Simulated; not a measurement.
**C: density, localisation and related maps**

Input file:

```
crystal:
  lattice:
    - [12.305, 0.0, 0.0]
    - [6.1525, 10.6564425936, 0.0]
    - [0.0, 0.0, 16.0]
  atoms:
    - { symbol: C, position: [0.0, 0.0, 0.5] }
    - { symbol: C, position: [0.0, 0.2, 0.5] }
    - { symbol: C, position: [0.0, 0.4, 0.5] }
    - { symbol: C, position: [0.0, 0.6, 0.5] }
    - { symbol: C, position: [0.0, 0.8, 0.5] }
    - { symbol: C, position: [0.2, 0.0, 0.5] }
    - { symbol: C, position: [0.2, 0.2, 0.5] }
    - { symbol: C, position: [0.2, 0.4, 0.5] }
    - { symbol: C, position: [0.2, 0.6, 0.5] }
    - { symbol: C, position: [0.2, 0.8, 0.5] }
    - { symbol: C, position: [0.4, 0.0, 0.5] }
    - { symbol: C, position: [0.4, 0.2, 0.5] }
    - { symbol: C, position: [0.4, 0.4, 0.5] }
    - { symbol: C, position: [0.4, 0.6, 0.5] }
    - { symbol: C, position: [0.4, 0.8, 0.5] }
    - { symbol: C, position: [0.6, 0.0, 0.5] }
    - { symbol: C, position: [0.6, 0.2, 0.5] }
    - { symbol: C, position: [0.6, 0.4, 0.5] }
    - { symbol: C, position: [0.6, 0.6, 0.5] }
    - { symbol: C, position: [0.6, 0.8, 0.5] }
    - { symbol: C, position: [0.8, 0.0, 0.5] }
    - { symbol: C, position: [0.8, 0.2, 0.5] }
    - { symbol: C, position: [0.8, 0.4, 0.5] }
    - { symbol: C, position: [0.8, 0.6, 0.5] }
    - { symbol: C, position: [0.8, 0.8, 0.5] }
    - { symbol: C, position: [0.0666666667, 0.0666666667, 0.5] }
    - { symbol: C, position: [0.0666666667, 0.2666666667, 0.5] }
    - { symbol: C, position: [0.0666666667, 0.4666666667, 0.5] }
    - { symbol: C, position: [0.0666666667, 0.6666666667, 0.5] }
    - { symbol: C, position: [0.0666666667, 0.8666666667, 0.5] }
    - { symbol: C, position: [0.2666666667, 0.0666666667, 0.5] }
    - { symbol: C, position: [0.2666666667, 0.2666666667, 0.5] }
    - { symbol: C, position: [0.2666666667, 0.4666666667, 0.5] }
    - { symbol: C, position: [0.2666666667, 0.6666666667, 0.5] }
    - { symbol: C, position: [0.2666666667, 0.8666666667, 0.5] }
    - { symbol: C, position: [0.4666666667, 0.0666666667, 0.5] }
    - { symbol: C, position: [0.4666666667, 0.2666666667, 0.5] }
    - { symbol: C, position: [0.4666666667, 0.4666666667, 0.5] }
    - { symbol: C, position: [0.4666666667, 0.6666666667, 0.5] }
    - { symbol: C, position: [0.4666666667, 0.8666666667, 0.5] }
    - { symbol: C, position: [0.6666666667, 0.0666666667, 0.5] }
    - { symbol: C, position: [0.6666666667, 0.2666666667, 0.5] }
    - { symbol: C, position: [0.6666666667, 0.4666666667, 0.5] }
    - { symbol: C, position: [0.6666666667, 0.6666666667, 0.5] }
    - { symbol: C, position: [0.6666666667, 0.8666666667, 0.5] }
    - { symbol: C, position: [0.8666666667, 0.0666666667, 0.5] }
    - { symbol: C, position: [0.8666666667, 0.2666666667, 0.5] }
    - { symbol: C, position: [0.8666666667, 0.4666666667, 0.5] }
    - { symbol: C, position: [0.8666666667, 0.6666666667, 0.5] }
    - { symbol: C, position: [0.8666666667, 0.8666666667, 0.5] }
scf:
  occupations: { method: gaussian, width: 0.05 }
output:
  forces: true
  stress: false
  core_levels: { shells: { C: "1s" }, counted_from: fermi_level }
  write_density: true
  write_potential: true
  elf: true
  volumetric_format: npy
hamiltonian:
  xc: lda
kpoints:
  mp_grid: { grid: [6, 6, 1] }
efield:
  axis: 3
  dipole_correction: true
```

Command:

```sh
dft run input.yaml --threads 8 --pin off --max-ram 20480MiB --backend cpu --events-out ev --progress --plain --runs-dir out
```

Computed with DFT LDA, scalar-relativistic, plane waves, PAW.

In a PAW calculation such maps are meaningful between the atoms, not at the nuclei.

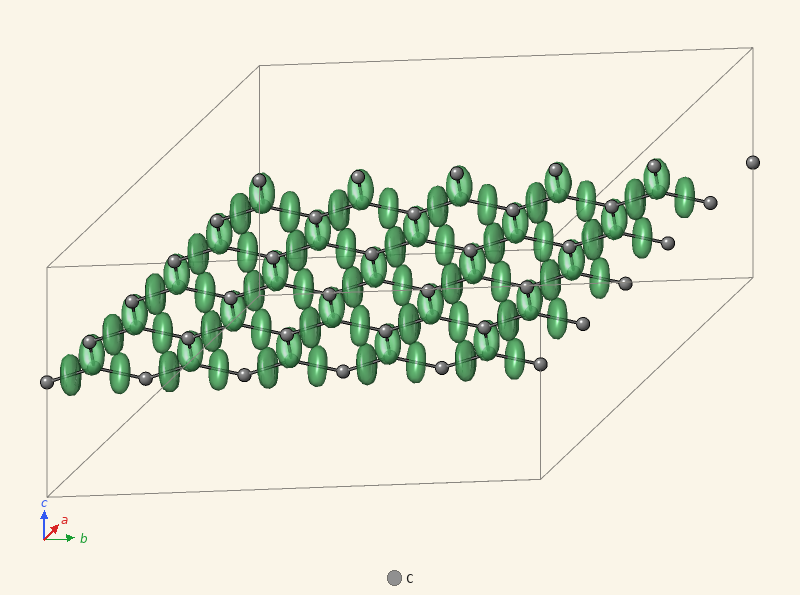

Figure 1. Isosurface of the ELF at 0.85 (green), seen at an oblique angle. Only the valence region is drawn (cores and ρ < 0.01 e/Å³ removed). Sticks mark near contacts.

Identify the bonds, lone pairs and shells in this picture.

Answer. The surface consists of 75 regions between bonded C–C atoms, counted in one cell of 50 atoms. Counts are for one cell; the picture repeats the cell along the surface. Profiles from the grid: C–C (1.42 Å): the ELF peaks at about 0.95 between the atoms.

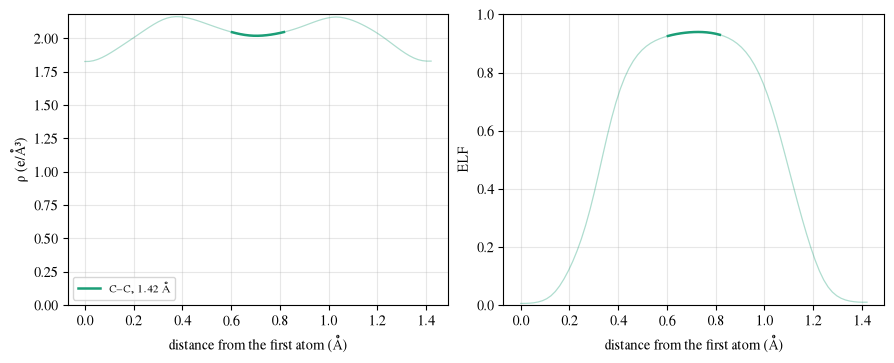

Figure 2. Valence charge density (pseudo) and ELF along straight lines between neighbouring atoms. Thin, pale parts lie inside the atomic spheres.

What can be read from the curves?

Answer. C–C (1.42 Å): the density is about 2 e/Å³ at the midpoint; the ELF peaks at about 0.95 between the atoms.

Metal or insulator at this level of theory?

Answer. It is gapless in this calculation (a metal or semimetal).

The LDA single point behind this (50 atoms in its input) took 3.7 min of wall time on 8 threads of AMD EPYC (Zen 3), with a peak memory of 8.1 GiB. The host was shared with other jobs. The program was a development build.
